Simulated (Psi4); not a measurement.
Run report: AlBH₂OF₂, single-point calculation (part 1 of 2)

System: AlBH₂OF₂.
Method: wB97X-D/def2-SVP, UKS (Psi4 1.11).

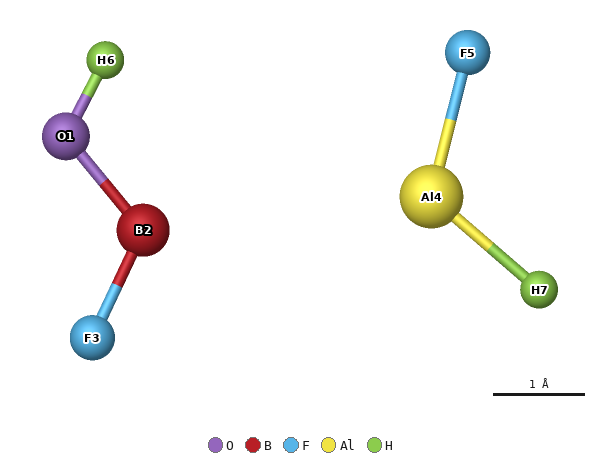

The structure (ball-and-stick view, seen on its broad side; atoms are numbered from 1 in the order of the input). Sticks mark near contacts.

Input (input.dat)
```
memory 1600 mb

molecule geom {
  0 1
  O      1.74605214    -1.23800116     4.93149921
  B      1.83959358    -2.20006073     2.56953053
  F      3.08492310    -4.37173399     2.33407066
  Al    -0.77762230     0.56994140    -2.19605073
  F     -2.17828730     3.23728982    -1.31865089
  H      0.83482620     0.32820385     5.03732388
  H     -0.94410717    -0.14777658    -5.08959937
  units bohr
  symmetry c1
}

set {
  basis     def2-SVP
  reference uks
  guess_mix true
}

set reference uhf
set stability_analysis follow
set max_attempts 5
energy('scf')
set reference uks
set stability_analysis none
set guess read
set guess_mix false

energy('wb97x-d')
```

Hardware: 1 thread of Intel Xeon @ 2.50GHz (Skylake/Cascade Lake), 176 GiB of memory available, shared host.

Run as:
```bash
psi4 -i input.dat -o output.dat -n 1
```

The program's output
```
Psi4 1.11 release

   => Loading Basis Set <=

    Name: DEF2-SVP
    Role: ORBITAL
    Keyword: BASIS

         ---------------------------------------------------------
                                   SCF
                              UHF Reference
                        1 Threads,   1525 MiB Core
         ---------------------------------------------------------

  ==> Geometry <==

    Molecular point group: c1
    Full point group: C1

    Geometry (in Bohr), charge = 0, multiplicity = 1:

       Center              X                  Y                   Z               Mass
    ------------   -----------------  -----------------  -----------------  -----------------
         O            1.274621350465    -0.705908544860     4.217086735721    15.994914619570
         B            1.368162790465    -1.667968114860     1.855118055721    11.009305360000
         F            2.613492310465    -3.839641374860     1.619658185721    18.998403162730
         AL          -1.249053089535     1.102034015140    -2.910463204279    26.981538530000
         F           -2.649718089535     3.769382435140    -2.033063364279    18.998403162730
         H            0.363395410465     0.860296465140     4.322911405721     1.007825032230
         H           -1.415537959535     0.384316035140    -5.804011844279     1.007825032230

  Running in c1 symmetry.

  Rotational constants: A =      0.23134  B =      0.04157  C =      0.03524 [cm^-1]
  Rotational constants: A =   6935.38684  B =   1246.27876  C =   1056.43895 [MHz]
  Nuclear repulsion =  167.795581076020113

  Charge       = 0
  Multiplicity = 1
  Electrons    = 46
  Nalpha       = 23
  Nbeta        = 23

  ==> Algorithm <==

  SCF Algorithm Type is DF.
  DIIS enabled.
  MOM disabled.
  Fractional occupation disabled.
  Guess Type is SAD.
  Energy threshold   = 1.00e-06
  Density threshold  = 1.00e-06
  Integral threshold = 1.00e-12

  ==> Primary Basis <==

  Basis Set: DEF2-SVP
    Blend: DEF2-SVP
    Number of shells: 38
    Number of basis functions: 84
    Number of Cartesian functions: 89
    Spherical Harmonics?: true
    Max angular momentum: 2

   => Loading Basis Set <=

    Name: (DEF2-SVP AUX)
    Role: JKFIT
    Keyword: DF_BASIS_SCF

  ==> Integral Setup <==

  DFHelper Memory: AOs need 0.025 GiB; user supplied 1.118 GiB.
  SCF_SUBTYPE=INCORE selected. In-core MEM_DF algorithm will be used.
  Using in-core AOs.

  ==> MemDFJK: Density-Fitted J/K Matrices <==

    J tasked:                   Yes
    K tasked:                   Yes
    wK tasked:                   No
    Memory [MiB]:              1144
    Algorithm:                 Core
    Schwarz Cutoff:           1E-12
    Mask sparsity (%):      12.0181
    Fitting Condition:        1E-10

   => Auxiliary Basis Set <=

  Basis Set: (DEF2-SVP AUX)
    Blend: DEF2-UNIVERSAL-JKFIT
    Number of shells: 150
    Number of basis functions: 470
    Number of Cartesian functions: 563
    Spherical Harmonics?: true
    Max angular momentum: 4

  Minimum eigenvalue in the overlap matrix is 2.3229490291E-02.
  Reciprocal condition number of the overlap matrix is 5.6494230399E-03.
    Using symmetric orthogonalization.

  ==> Pre-Iterations <==

  SCF Guess: Superposition of Atomic Densities via on-the-fly atomic UHF (no occupation information).

   -------------------------
    Irrep   Nso     Nmo
   -------------------------
     A         84      84
   -------------------------
    Total      84      84
   -------------------------

  ==> Iterations <==

                           Total Energy        Delta E     RMS |[F,P]|

   @DF-UHF iter SAD:  -539.56412090572042   -5.39564e+02   0.00000e+00
  Mixing beta HOMO/LUMO orbitals (23,24)
   @DF-UHF iter   1:  -541.14778550624180   -1.58366e+00   6.89870e-03 ADIIS/DIIS
   @DF-UHF iter   2:  -541.03732207215387    1.10463e-01   5.63948e-03 ADIIS/DIIS
   @DF-UHF iter   3:  -541.20474824887833   -1.67426e-01   3.84079e-03 ADIIS/DIIS
   @DF-UHF iter   4:  -541.25528110781704   -5.05329e-02   7.30502e-04 ADIIS/DIIS
   @DF-UHF iter   5:  -541.27041268814696   -1.51316e-02   4.20157e-04 ADIIS/DIIS
   @DF-UHF iter   6:  -541.27455181737332   -4.13913e-03   2.64742e-04 ADIIS/DIIS
   @DF-UHF iter   7:  -541.27763028117693   -3.07846e-03   1.37610e-04 ADIIS/DIIS
   @DF-UHF iter   8:  -541.27852789422047   -8.97613e-04   6.16513e-05 DIIS
   @DF-UHF iter   9:  -541.27865578320882   -1.27889e-04   3.59678e-05 DIIS
   @DF-UHF iter  10:  -541.27869468885945   -3.89057e-05   2.49730e-05 DIIS
   @DF-UHF iter  11:  -541.27872286644993   -2.81776e-05   2.63383e-05 DIIS
   @DF-UHF iter  12:  -541.27869429320128    2.85732e-05   2.16931e-05 DIIS
   @DF-UHF iter  13:  -541.27865193999821    4.23532e-05   8.63283e-06 DIIS
   @DF-UHF iter  14:  -541.27864895869448    2.98130e-06   2.66738e-06 DIIS
   @DF-UHF iter  15:  -541.27864895679488    1.89959e-09   7.97718e-07 DIIS
  Energy and wave function converged.

    Negative totally symmetric eigenvalue detected: -0.057777
    Wavefunction unstable!
    Lowest UHF->UHF stability eigenvalues:
       A -0.057777

    Rotating orbitals by 0.5 * pi / 2 radians along unstable eigenvector.
    Running SCF again with the rotated orbitals.
   @DF-UHF iter  16:  -541.07835986213661   -5.41078e+02   2.60675e-03 ADIIS/DIIS
   @DF-UHF iter  17:  -541.24212823490916   -1.63768e-01   1.28876e-03 ADIIS/DIIS
   @DF-UHF iter  18:  -541.27881456626392   -3.66863e-02   4.77549e-04 ADIIS/DIIS
   @DF-UHF iter  19:  -541.28505687734400   -6.24231e-03   2.42540e-04 ADIIS/DIIS
   @DF-UHF iter  20:  -541.28670500414444   -1.64813e-03   1.36757e-04 ADIIS/DIIS
   @DF-UHF iter  21:  -541.28732690339132   -6.21899e-04   5.77397e-05 DIIS
   @DF-UHF iter  22:  -541.28741781344627   -9.09101e-05   1.92150e-05 DIIS
   @DF-UHF iter  23:  -541.28742689687635   -9.08343e-06   7.33748e-06 DIIS
   @DF-UHF iter  24:  -541.28742804620083   -1.14932e-06   2.80931e-06 DIIS
   @DF-UHF iter  25:  -541.28742817864554   -1.32445e-07   1.40734e-06 DIIS
   @DF-UHF iter  26:  -541.28742820665002   -2.80045e-08   5.49579e-07 DIIS
    Wavefunction stable under totally symmetric rotations.
    Lowest totally symmetric eigenvalue: 0.097388
    Lowest UHF->UHF stability eigenvalues:
       A 0.097388

    Stability analysis over.

  ==> Post-Iterations <==

   @Spin Contamination Metric:   5.120544001E-01
   @S^2 Expected:                0.000000000E+00
   @S^2 Observed:                5.120544001E-01
   @S   Expected:                0.000000000E+00
   @S   Observed:                0.000000000E+00

    Orbital Energies [Eh]
    ---------------------

    Alpha Occupied:

       1A    -58.508401     2A    -26.293640     3A    -26.248755
       4A    -20.593663     5A     -7.713337     6A     -4.940814
       7A     -3.258236     8A     -3.256911     9A     -3.254565
      10A     -1.585845    11A     -1.514360    12A     -1.372483
      13A     -0.808871    14A     -0.730547    15A     -0.681976
      16A     -0.680770    17A     -0.655242    18A     -0.630694
      19A     -0.623246    20A     -0.610335    21A     -0.557800
      22A     -0.523152    23A     -0.324696

    Alpha Virtual:

      24A      0.028823    25A      0.083695    26A      0.113417
      27A      0.168218    28A      0.178931    29A      0.187905
      30A      0.272901    31A      0.308540    32A      0.344971
      33A      0.420110    34A      0.447194    35A      0.468650
      36A      0.516844    37A      0.542705    38A      0.582021
      39A      0.641521    40A      0.646354    41A      0.689335
      42A      0.711772    43A      0.750450    44A      0.854054
      45A      0.885013    46A      1.066775    47A      1.172310
      48A      1.244895    49A      1.268448    50A      1.286703
      51A      1.342652    52A      1.360052    53A      1.413248
      54A      1.567361    55A      1.573757    56A      1.584241
      57A      1.590107    58A      1.627472    59A      1.676626
      60A      1.717755    61A      1.739510    62A      1.789087
      63A      1.840001    64A      1.883689    65A      1.985916
      66A      2.036063    67A      2.119857    68A      2.306136
      69A      2.543190    70A      3.186010    71A      3.314316
      72A      3.346938    73A      3.461086    74A      3.483499
      75A      3.486383    76A      3.489892    77A      3.549534
      78A      3.565849    79A      3.685097    80A      3.727283
      81A      3.799857    82A      3.864371    83A      4.134676
      84A      4.224634

    Beta Occupied:

       1A    -58.504750     2A    -26.296173     3A    -26.247017
       4A    -20.595516     5A     -7.731274     6A     -4.933929
       7A     -3.254269     8A     -3.252918     9A     -3.247277
      10A     -1.593288    11A     -1.509489    12A     -1.379875
      13A     -0.814721    14A     -0.746222    15A     -0.682232
      16A     -0.675305    17A     -0.671850    18A     -0.629829
      19A     -0.623137    20A     -0.621978    21A     -0.554132
      22A     -0.489448    23A     -0.376954

    Beta Virtual:

      24A      0.049173    25A      0.050634    26A      0.126432
      27A      0.148860    28A      0.174555    29A      0.193192
      30A      0.276858    31A      0.298111    32A      0.332870
      33A      0.443020    34A      0.443358    35A      0.474950
      36A      0.503195    37A      0.550468    38A      0.601718
      39A      0.656085    40A      0.664990    41A      0.675241
      42A      0.716290    43A      0.725199    44A      0.840178
      45A      0.903467    46A      1.082572    47A      1.163100
      48A      1.235816    49A      1.246573    50A      1.257126
      51A      1.328713    52A      1.350166    53A      1.407671
      54A      1.558235    55A      1.573527    56A      1.585119
      57A      1.589506    58A      1.626837    59A      1.672659
      60A      1.703226    61A      1.735952    62A      1.805593
      63A      1.854542    64A      1.878711    65A      1.977678
      66A      2.039048    67A      2.103711    68A      2.318949
      69A      2.541914    70A      3.182119    71A      3.314481
      72A      3.340138    73A      3.458490    74A      3.484748
      75A      3.487015    76A      3.487527    77A      3.551308
      78A      3.569665    79A      3.680053    80A      3.723821
      81A      3.793876    82A      3.867581    83A      4.130031
      84A      4.220681

    Final Occupation by Irrep:
              A
    DOCC [    23 ]
    SOCC [     0 ]
    NA   [    23 ]
    NB   [    23 ]

  @DF-UHF Final Energy:  -541.28742820665002

   => Energetics <=

    Nuclear Repulsion Energy =            167.7955810760201132
    One-Electron Energy =               -1087.3660169450802186
    Two-Electron Energy =                 378.2830076624100570
    Total Energy =                       -541.2874282066500200

  UHF NO Occupations:
  HONO-2 :   21  A 1.9995799
  HONO-1 :   22  A 1.9984811
  HONO-0 :   23  A 1.7019742
  LUNO+0 :   24  A 0.2980258
  LUNO+1 :   25  A 0.0015189
  LUNO+2 :   26  A 0.0004201
  LUNO+3 :   27  A 0.0002932

Computation Completed

Properties will be evaluated at   0.000000,   0.000000,   0.000000 [a0]

Properties computed using the SCF density matrix

 Multipole Moments:

 ------------------------------------------------------------------------------------
     Multipole            Electronic (a.u.)      Nuclear  (a.u.)        Total (a.u.)
 ------------------------------------------------------------------------------------

 L = 1.  Multiply by 2.5417464519 to convert [e a0] to [Debye]
 Dipole X            :          0.3742017           -0.5780800           -0.2038783
 Dipole Y            :         -0.6751653            0.9516153            0.2764500
 Dipole Z            :         -0.1575721           -0.0254845           -0.1830567
 Magnitude           :                                                    0.3892309

 ------------------------------------------------------------------------------------

	total time  =          5 seconds =       0.08 minutes

   => Loading Basis Set <=

    Name: DEF2-SVP
    Role: ORBITAL
    Keyword: BASIS

   => WB97X-D: Empirical Dispersion <=

    Chai and Head-Gordon Dispersion Correction
```

The Psi4 run behind this (7 atoms in its input) took 16 s of wall time on one thread of Intel Xeon Platinum 8259CL (Skylake/Cascade Lake). The machine was shared with other jobs.
